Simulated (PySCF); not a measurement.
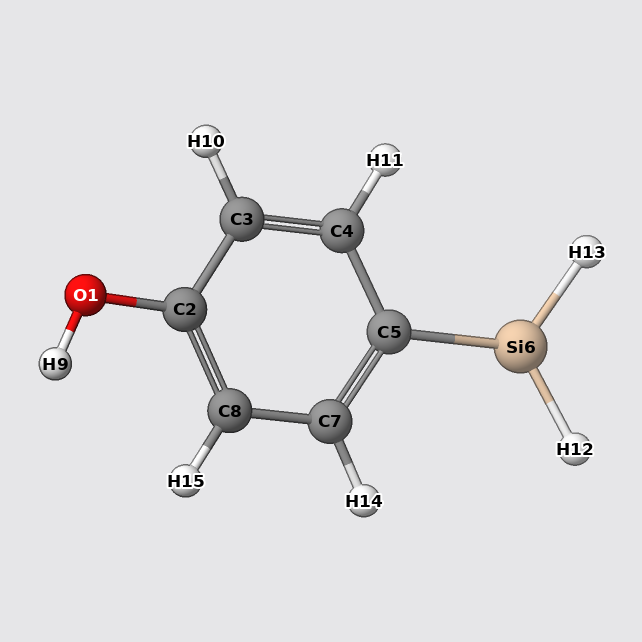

The species is neutral and a spin doublet. Computed geometry: GFN2-xTB optimisation. No frequency run is at hand to confirm it as a minimum. Method: UKS B3LYP, pcH-1 on C H O Si, non-relativistic (PySCF 2.14.0). Fermi-contact and spin-dipolar terms alone, no spin-orbit part.

### Which nucleus has the largest dipolar (anisotropic) hyperfine coupling?

29Si at Si6: principal values −172.1, 86.0, 86.1 MHz.

List the isotropic and dipolar parts for the nuclei with the largest dipolar parts, one of each equivalent set.

| atom | isotope | a_iso (MHz) | dipolar part (MHz) |
| --- | --- | --- | --- |
| Si6 | 29Si | −240.1 | −172.1, 86.0, 86.1 |
| C2 | 13C | 9.9 | −8.8, −8.1, 16.9 |
| C7 | 13C | 10.2 | −8.3, −7.8, 16.1 |
| C4 | 13C | 9.5 | −7.7, −7.2, 14.9 |
| H13 | 1H | −18.7 | −11.3, 2.9, 8.4 |
| H12 | 1H | −18.6 | −11.3, 2.9, 8.4 |
| O1 | 17O | −2.8 | −8.9, 4.3, 4.6 |
| C5 | 13C | −11.2 | −8.1, 3.3, 4.8 |

The geometry is semi-empirical. Around Si such bond lengths and angles can be off by a tenth of an ångström or more and by several degrees, and values that hang on the shape move with them.

The PySCF run behind this (15 atoms in its input) took 84 s of wall time on one thread of Arm Neoverse V1, with a peak memory of 0.96 GiB. The host was shared with other jobs.
